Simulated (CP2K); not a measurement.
# CH4AlOS (SMILES C[O][Al][SH]): a chain of runs

Wanted: a geometry optimisation (doublet CH4AlOS, MNDO), then energy and forces (singlet CH4AlOS−, MNDO), then a geometry optimisation (singlet CH4AlOS−, MNDO), then energy and forces (doublet CH4AlOS, MNDO) of CH4AlOS. 

Program for the calculation: CP2K 2026.2.

1 further run of the same task is left out (it didn't finish).

### 1 The structure to begin with

CH4AlOS: 8 atoms, total charge 0, spin state doublet. As SMILES, `C[O][Al][SH]`. The coordinates come from a PBE0-D4/def2-TZVP relaxation. This is one conformer, not always the lowest. The run starts from this shape.

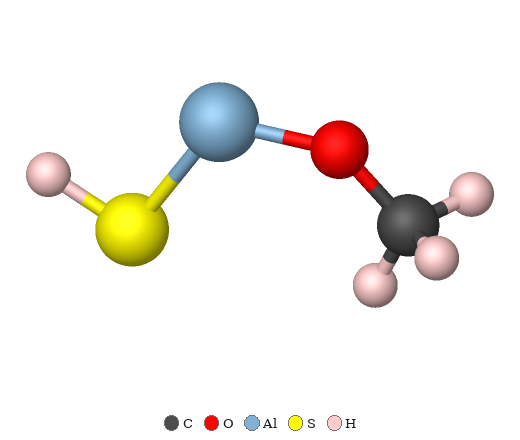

The structure, seen from a chosen angle (carbon dark grey, oxygen red, aluminium light blue, sulfur yellow, hydrogen pink).

### 2 A geometry optimisation at MNDO (run 1)

File calc.inp:

```
&GLOBAL
   PROJECT_NAME calc
   RUN_TYPE GEO_OPT
   PRINT_LEVEL LOW
&END GLOBAL

&FORCE_EVAL
   METHOD QS
   &DFT
      MULTIPLICITY 2
      SPIN_POLARIZED T
      ! Quickstep
      &QS
         METHOD MNDO
         EPS_DEFAULT 1.0E-10
         &SE
            &COULOMB
               CUTOFF [angstrom] 50
               RC_RANGE [angstrom] 0
            &END COULOMB
            &EXCHANGE
               CUTOFF [angstrom] 50
               RC_RANGE [angstrom] 0
            &END EXCHANGE
         &END SE
      &END QS
      &POISSON
         PERIODIC NONE
         POISSON_SOLVER ANALYTIC
      &END POISSON
      &SCF
         SCF_GUESS ATOMIC
         EPS_SCF 1.0E-07
         MAX_SCF 100
         ADDED_MOS 2
         &DIAGONALIZATION
            ALGORITHM STANDARD
         &END DIAGONALIZATION
         &MIXING
            METHOD DIRECT_P_MIXING
            ALPHA 0.4
         &END MIXING
      &END SCF
      ! extra output
      &PRINT
         &MOMENTS
            PERIODIC F
            REFERENCE COM
            MAX_MOMENT 1
         &END MOMENTS
         &MULLIKEN OFF
         &END MULLIKEN
         &HIRSHFELD OFF
         &END HIRSHFELD
      &END PRINT
   &END DFT
   ! structure
   &SUBSYS
      &CELL
         ABC 13.5 17.7 14.1
         PERIODIC NONE
      &END CELL
      &COORD
         UNIT bohr
         C      0.0239995     2.6265303     0.7371822
         O      1.3821457     1.1056788    -0.9446741
         Al     1.4677503    -1.9267648    -1.8867026
         S     -1.2587466    -4.5633106    -0.1341706
         H     -0.9015883     4.1651454    -0.2900730
         H     -1.4327903     1.5662050     1.7610358
         H      1.3065566     3.4646239     2.1272647
         H     -0.4132831    -6.5458223    -1.4754982
      &END COORD
      &TOPOLOGY
         &CENTER_COORDINATES
         &END CENTER_COORDINATES
      &END TOPOLOGY
   &END SUBSYS
&END FORCE_EVAL

&MOTION
   &GEO_OPT
      OPTIMIZER LBFGS
      MAX_ITER 100
      MAX_FORCE 4.5E-04
      RMS_FORCE 3.0E-04
   &END GEO_OPT
   ! extra output
   &PRINT
      &TRAJECTORY
         &EACH
            GEO_OPT 1
         &END EACH
      &END TRAJECTORY
      &FORCES ON
         &EACH
            GEO_OPT 1
         &END EACH
      &END FORCES
      &RESTART OFF
      &END RESTART
      &RESTART_HISTORY OFF
      &END RESTART_HISTORY
   &END PRINT
&END MOTION
```

Run with:

```bash
$ OMP_NUM_THREADS=1 cp2k.psmp calc.inp > calc.out
```

Standard output:

```text
CP2K| version string:                                       CP2K version 2026.2
 CP2K| Input file name                                                  calc.inp

 GLOBAL| Basis set file name                                           BASIS_SET
 GLOBAL| Potential file name                                           POTENTIAL
 GLOBAL| Coordinate file name                                      __STD_INPUT__
 GLOBAL| Method name                                                        CP2K
 GLOBAL| Project name                                                       calc
 GLOBAL| Run type                                                        GEO_OPT
 GLOBAL| FFT library                                                       FFTW3
 GLOBAL| Diagonalization library                                       ScaLAPACK
 GLOBAL| Global print level                                                  LOW
 GLOBAL| Total number of message passing processes                             1
 GLOBAL| Number of threads for this process                                    1
 GLOBAL| CPU model name                          Intel(R) Xeon(R) Platinum 8488C

 GENERATE|  Preliminary Number of Bonds generated:                             0
 GENERATE|  Achieved consistency in connectivity generation.

                                   2008 - 2015

 SEMIEMPIRICAL|                             Coulomb Integral cutoff/taper values
 SEMIEMPIRICAL| Cutoff [a.u.]                                             94.486
 SEMIEMPIRICAL| Taper  [a.u.]                                             94.486
 SEMIEMPIRICAL| Range  [a.u.]                                              0.000

 SEMIEMPIRICAL|                            Exchange Integral cutoff/taper values
 SEMIEMPIRICAL| Cutoff [a.u.]                                             94.486
 SEMIEMPIRICAL| Taper  [a.u.]                                             94.486
 SEMIEMPIRICAL| Range  [a.u.]                                              0.000

 TOTAL NUMBERS AND MAXIMUM NUMBERS

  Total number of            - Atomic kinds:                                   5
                             - Atoms:                                          8
                             - Shell sets:                                    12
                             - Shells:                                        12
                             - Primitive Cartesian functions:                 72
                             - Cartesian basis functions:                     20
                             - Spherical basis functions:                     20

  Maximum angular momentum of the orbital basis functions:                     1

 SCF PARAMETERS         Density guess:                                    ATOMIC
                        --------------------------------------------------------
                        max_scf:                                             100
                        max_scf_history:                                       0
                        max_diis:                                              4
                        --------------------------------------------------------
                        eps_scf:                                        1.00E-07
                        eps_scf_history:                                0.00E+00
                        eps_diis:                                       1.00E-01
                        eps_eigval:                                     1.00E-05
                        --------------------------------------------------------
                        level_shift [a.u.]:                             0.000000
                        added MOs                                         2    2
                        --------------------------------------------------------
                        Mixing method:                           DIRECT_P_MIXING
                        --------------------------------------------------------
                        No outer SCF

 *******************************************************************************
 ***                     STARTING GEOMETRY OPTIMIZATION                      ***
 ***                                 L-BFGS                                  ***
 *******************************************************************************

 L-BFGS| RUNNING THE L-BFGS-B CODE
 L-BFGS| Machine precision = 2.220D-16

 L-BFGS| N =           24    M =            5
 L-BFGS| This problem is unconstrained.

 L-BFGS| At X0         0 variables are exactly at the bounds

 --------------------------
 OPTIMIZATION STEP:      1
 --------------------------

 Extrapolation method: initial_guess

 Spin 1

 Number of electrons:                                                         12
 Number of occupied orbitals:                                                 12
 Number of molecular orbitals:                                                14

 Spin 2

 Number of electrons:                                                         11
 Number of occupied orbitals:                                                 11
 Number of molecular orbitals:                                                13

 Number of orbital functions:                                                 20
 Number of independent orbital functions:                                     20

 SCF WAVEFUNCTION OPTIMIZATION

[... 103 lines left out ...]
  Heat of formation [kcal/mol]:                                80.48030289036566
[... 66 lines left out ...]
 SE_DIPOLE| Derivative [a.u.]       0.00000000       0.00000000       0.00000000
[... 84 lines left out ...]
  Total energy [eV]:                                         -784.34546656042949
[... 31 lines left out ...]
 OPT| Maximum gradient is converged                                           NO
[... 81 lines left out ...]
 OPT| Convergence limit for maximum step size                       0.0030000000
[... 73 lines left out ...]
 SE_DIPOLE| Dipole type                                             non-periodic
[... 30 lines left out ...]
 OPT| RMS gradient is converged                                               NO
[... 78 lines left out ...]
 OPT| Convergence limit for RMS step size                           0.0015000000
[... 67 lines left out ...]
 SE_DIPOLE| Moment [Debye]         -1.32347745      -0.48764363       1.07596132
[... 73 lines left out ...]
  *** SCF run converged in    15 steps ***
[... 37 lines left out ...]
 OPT| Convergence limit for maximum gradient                        0.0004500000
[... 74 lines left out ...]
 OPT| Total energy [hartree]                                      -28.8262935823
[... 74 lines left out ...]
  Heat of formation [kcal/mol]:                               -59.01478644361948
[... 31 lines left out ...]
 OPT| Convergence limit for RMS gradient                            0.0003000000
[... 76 lines left out ...]
 OPT| Maximum step size is converged                                          NO
[... 68 lines left out ...]
 SE_DIPOLE| Moment [a.u.]          -0.56578660      -0.19756341       0.46328044
[... 75 lines left out ...]
 OPT| Convergence limit for maximum step size                       0.0030000000
[... 66 lines left out ...]
 SE_DIPOLE| Dipole type                                             non-periodic
[... 30 lines left out ...]
 OPT| RMS gradient is converged                                               NO
[... 77 lines left out ...]
 OPT| Convergence limit for RMS step size                           0.0015000000
[... 66 lines left out ...]
 SE_DIPOLE| Moment [Debye]         -1.43908022      -0.66719570       1.13167752
[... 76 lines left out ...]
  *** SCF run converged in    16 steps ***
[... 37 lines left out ...]
 OPT| Convergence limit for maximum gradient                        0.0004500000
[... 71 lines left out ...]
 OPT| Total energy [hartree]                                      -28.8274405826
[... 75 lines left out ...]
  Heat of formation [kcal/mol]:                               -59.66600489159012
[... 31 lines left out ...]
 OPT| Convergence limit for RMS gradient                            0.0003000000
[... 77 lines left out ...]
 OPT| Maximum step size is converged                                          NO
[... 69 lines left out ...]
 SE_DIPOLE| Moment [a.u.]          -0.57188005      -0.50281681       0.38258465
[... 56 lines left out ...]
  Step     Update method      Time    Convergence         Total energy    Change
[... 50 lines left out ...]
 OPT| RMS step size is converged                                              NO
[... 67 lines left out ...]
 SE_DIPOLE| Derivative [a.u.]       0.00000000       0.00000000       0.00000000
[... 74 lines left out ...]
  Total energy [eV]:                                         -784.43651631209650
[... 31 lines left out ...]
 OPT| Maximum gradient is converged                                           NO
[... 73 lines left out ...]
 OPT| Convergence limit for maximum step size                       0.0030000000
[... 70 lines left out ...]
 SE_DIPOLE| Dipole type                                             non-periodic
[... 70 lines left out ...]
 OPT| Total energy [hartree]                                      -28.8275357319
[... 76 lines left out ...]
  Heat of formation [kcal/mol]:                               -59.71734106668016
[... 31 lines left out ...]
 OPT| Convergence limit for RMS gradient                            0.0003000000
[... 77 lines left out ...]
 OPT| Maximum step size is converged                                          NO
[... 67 lines left out ...]
 SE_DIPOLE| Moment [a.u.]          -0.59059986      -0.57301062       0.37963410
[... 56 lines left out ...]
  Step     Update method      Time    Convergence         Total energy    Change
[... 51 lines left out ...]
 OPT| RMS step size is converged                                             YES
[... 62 lines left out ...]
 SE_DIPOLE| Derivative [a.u.]       0.00000000       0.00000000       0.00000000
[... 1 line left out ...]
 ENERGY| Total FORCE_EVAL ( QS ) energy [hartree]            -28.827544864734559

 L-BFGS| At iterate   33    f= -2.88275D+01    |proj g|=  2.18689D-04

 OPT| **************************************************************************
 OPT| Step number                                                             33
 OPT| Optimization method                                                  LBFGS
 OPT| Total energy [hartree]                                      -28.8275448647
 OPT| Effective energy change [hartree]                            -0.0000011250
 OPT| Decrease in energy                                                     YES
 OPT| Used time [s]                                                        0.028
 OPT|
 OPT| Maximum step size                                             0.0016109423
 OPT| Convergence limit for maximum step size                       0.0030000000
 OPT| Maximum step size is converged                                         YES
 OPT|
 OPT| RMS step size                                                 0.0006417204
 OPT| Convergence limit for RMS step size                           0.0015000000
 OPT| RMS step size is converged                                             YES
 OPT|
 OPT| Maximum gradient                                              0.0002186893
 OPT| Convergence limit for maximum gradient                        0.0004500000
 OPT| Maximum gradient is converged                                          YES
 OPT|
 OPT| RMS gradient                                                  0.0001085924
 OPT| Convergence limit for RMS gradient                            0.0003000000
 OPT| RMS gradient is converged                                              YES
 OPT| **************************************************************************
 OPT| Estimated peak process memory after this step [MiB]                    188

 *******************************************************************************
 ***                    GEOMETRY OPTIMIZATION COMPLETED                      ***
 *******************************************************************************

 write_final_structure: Optimization converged, writing XYZ file gladly:
  calc-FINAL-1_33.xyz

 write_final_structure: Optimization converged, writing CIF file gladly:
  calc-FINAL-1_33.cif

 write_final_structure: Done!

                    Reevaluating energy at the minimum

 Extrapolation method: ASPC

 Spin 1

 Number of electrons:                                                         12
 Number of occupied orbitals:                                                 12
 Number of molecular orbitals:                                                14

 Spin 2

 Number of electrons:                                                         11
 Number of occupied orbitals:                                                 11
 Number of molecular orbitals:                                                13

 Number of orbital functions:                                                 20
 Number of independent orbital functions:                                     20

 SCF WAVEFUNCTION OPTIMIZATION

  Step     Update method      Time    Convergence         Total energy    Change
  ------------------------------------------------------------------------------
     1 P_Mix/Diag. 0.40E+00    0.0     0.00053259       -28.8275379441 -2.88E+01
     2 P_Mix/Diag. 0.40E+00    0.0     0.00038416       -28.8275399281 -1.98E-06
     3 DIIS/Diag.  0.43E-04    0.0     0.00051859       -28.8275414370 -1.51E-06
     4 DIIS/Diag.  0.21E-04    0.0     0.00006183       -28.8275448368 -3.40E-06
     5 DIIS/Diag.  0.32E-04    0.0     0.00004110       -28.8275447952  4.16E-08
     6 DIIS/Diag.  0.25E-04    0.0     0.00013338       -28.8275448244 -2.92E-08
     7 DIIS/Diag.  0.11E-05    0.0     0.00000221       -28.8275448647 -4.03E-08
     8 DIIS/Diag.  0.57E-06    0.0     0.00000149       -28.8275448647 -2.81E-11
     9 DIIS/Diag.  0.24E-06    0.0     0.00000101       -28.8275448647 -9.29E-12
    10 DIIS/Diag.  0.71E-07    0.0     0.00000011       -28.8275448647 -2.92E-12
    11 DIIS/Diag.  0.53E-07    0.0     0.00000011       -28.8275448647 -2.20E-13
    12 DIIS/Diag.  0.32E-07    0.0     0.00000024       -28.8275448647 -6.39E-14
    13 DIIS/Diag.  0.51E-07    0.0     0.00000016       -28.8275448647  8.88E-14
    14 DIIS/Diag.  0.31E-07    0.0     0.00000003       -28.8275448647 -1.46E-13

  *** SCF run converged in    14 steps ***

  Core-core repulsion energy [eV]:                           1178.92680182128197
  Core Hamiltonian energy [eV]:                             -1274.83702207646456
  Two-electron integral energy [eV]:                        -1377.05433740241824
  Electronic energy [eV]:                                   -1963.36419077767368

  Total energy [eV]:                                         -784.43738895639171

  Atomic reference energy [eV]:                               781.84770585264016
  Heat of formation [kcal/mol]:                               -59.71951581508840

 SE_DIPOLE| Dipole type                                             non-periodic
 SE_DIPOLE| Moment [a.u.]          -0.59325567      -0.57312405       0.38199281
 SE_DIPOLE| Moment [Debye]         -1.50790537      -1.45673588       0.97092879
 SE_DIPOLE| Derivative [a.u.]       0.00000000       0.00000000       0.00000000

 ENERGY| Total FORCE_EVAL ( QS ) energy [hartree]            -28.827544864734609

 MEMORY| Estimated peak process memory [MiB]                                 188

 -------------------------------------------------------------------------------
 -                                                                             -
 -                                T I M I N G                                  -
 -                                                                             -
 -------------------------------------------------------------------------------
 SUBROUTINE                       CALLS  ASD         SELF TIME        TOTAL TIME
                                MAXIMUM       AVERAGE  MAXIMUM  AVERAGE  MAXIMUM
 CP2K                                 1  1.0    0.003    0.003    1.531    1.531
 cp_geo_opt                           1  2.0    0.000    0.000    1.524    1.524
 geoopt_lbfgs                         1  3.0    0.001    0.001    1.524    1.524
 cp_eval_at                          38  5.0    0.004    0.004    1.513    1.513
 cp_opt_gopt_step                    33  4.0    0.004    0.004    1.488    1.488
 qs_forces                           37  6.0    0.003    0.003    1.474    1.474
 qs_energies                         38  6.9    0.002    0.002    1.442    1.442
 scf_env_do_scf                      38  7.9    0.001    0.001    1.352    1.352
 scf_env_do_scf_inner_loop          594  9.0    0.023    0.023    1.351    1.351
 qs_scf_new_mos                     594 10.0    0.006    0.006    1.019    1.019
 calculate_dm_sparse               1262 11.0    0.004    0.004    0.652    0.652
 cp_dbcsr_plus_fm_fm_t             1262 12.0    0.009    0.009    0.646    0.646
 dbcsr_multiply_generic            1262 13.0    0.027    0.027    0.482    0.482
 rebuild_ks_matrix                  631 10.8    0.001    0.001    0.288    0.288
 build_se_fock_matrix               631 11.8    0.005    0.005    0.287    0.287
 -------------------------------------------------------------------------------

 -------------------------------------------------------------------------------
```

Run time: 2.5 s. Hardware: 1 thread of Intel Xeon Platinum 8488C (Sapphire Rapids), shared host; peak memory 0.18 GiB.

Steps, from the record of the run:

```
step  energy from the first frame kept (eV)  largest force (eV/Å)
   1                                 0.0000                1.5042
   3                                -0.1094                0.4885
   5                                -0.1185                0.1614
   7                                -0.1256                0.4379
   9                                -0.1338                0.1188
  11                                -0.1361                0.1281
  13                                -0.1383                0.1530
  15                                -0.1450                0.3266
  17                                -0.1538                0.1768
  19                                -0.1600                0.2819
  21                                -0.1620                0.0620
  23                                -0.1626                0.1406
  25                                -0.1631                0.0496
  27                                -0.1640                0.0854
  29                                -0.1642                0.0329
  31                                -0.1643                0.0109
  33                                -0.1643                0.0174
  34                                -0.1643                0.0174
```

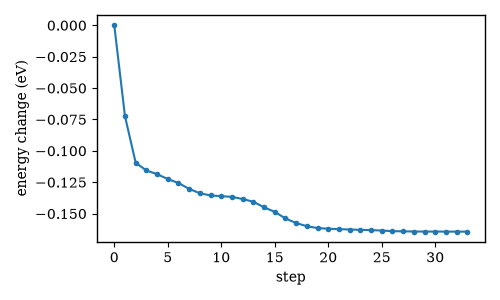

Energy along the run.

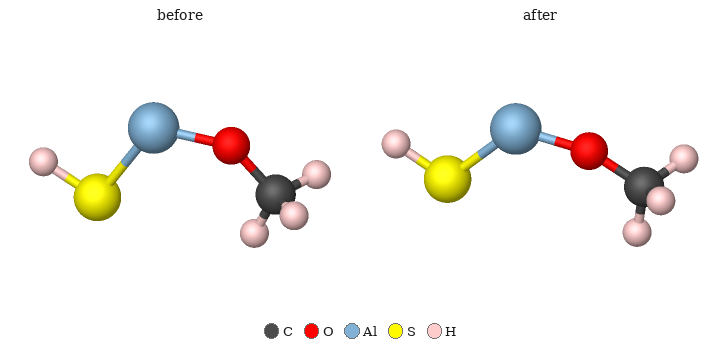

Before and after, at one scale.

After the run. Bond lengths: C1–O2 1.363 Å, O2–Al3 1.603 Å, Al3–S4 2.051 Å, C1–H5 1.121 Å, C1–H6 1.121 Å, C1–H7 1.121 Å, S4–H8 1.295 Å. Angles: C1–O2–Al3 160.6°, O2–Al3–S4 125.5°, O2–C1–H5 110.7°, O2–C1–H6 111.9°, O2–C1–H7 110.7°, Al3–S4–H8 104.6°, H5–C1–H6 107.7°, H5–C1–H7 107.8°, H6–C1–H7 107.7°.

(Part 1 of 2 ends here.)
